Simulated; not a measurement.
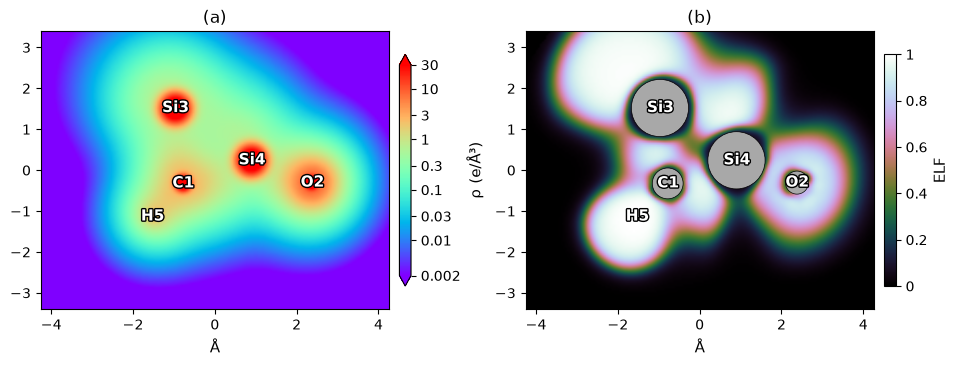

Figure. CHOSi₂ (charge −1). (a) total electron density; (b) ELF on the molecular plane. Grey discs cover the atomic cores in the ELF map.

Geometry: r2SCAN-D4/def2-SVPD.

These are results of an electronic-structure code, isolated molecule in a Gaussian basis; Kohn-Sham density functional theory, functional PBE0, not measurements.

Input

```
crystal:
  periodic: [false, false, false]
  atoms:
    - {symbol: C, position_ang: [-0.084381, 0.084728, -0.726913]}
    - {symbol: O, position_ang: [-2.350241, -0.195080, 1.457388]}
    - {symbol: Si, position_ang: [0.938192, 1.297443, 0.231040]}
    - {symbol: Si, position_ang: [-1.023353, 0.295020, 0.762420]}
    - {symbol: H, position_ang: [0.063323, -0.371181, -1.717406]}
basis:
  gaussian:
    orbitals: def2-TZVPD
total_charge: -1
hamiltonian:
  xc: pbe0
output: {forces: true, orbitals: {seedname: orbitals}}
```

Command:

```sh
dft run input.yaml --threads 1 --pin off --max-ram 2610MiB --events-out events.jsonl --progress --plain --runs-dir runs
```

### What do the fields say about this system?

- Atoms in the plane: C, O, Si and H.
- Si–O (1.58 Å): ρ is about 1.4 e/Å³ halfway; the ELF peaks at about 0.85 between the atoms, as expected for a polar covalent bond.
- C–Si (1.77 Å): ρ is about 0.99 e/Å³ halfway; the ELF peaks at about 0.85 between the atoms; localised, covalent bonding.
- Si–Si (2.27 Å): the density is about 0.53 e/Å³ at the midpoint; the ELF reaches about 0.60 near the midpoint.
- C–H (1.10 Å): ρ at the midpoint is about 1.9 e/Å³; the ELF climbs to about 1 towards the hydrogen, as it does in any bond to H; an ordinary covalent bond to hydrogen.
- C–Si (1.85 Å): ρ is about 0.91 e/Å³ halfway; the ELF peaks at about 0.90 between the atoms (a shared electron pair).
- The ELF also peaks beside O2 and Si3, away from the bonds: lone-pair regions.

The run behind this (5 atoms in its input) needed 3.9 s (wall time) on one thread of Intel Xeon 6975P-C (Granite Rapids). The host was shared, and the program was a development build.
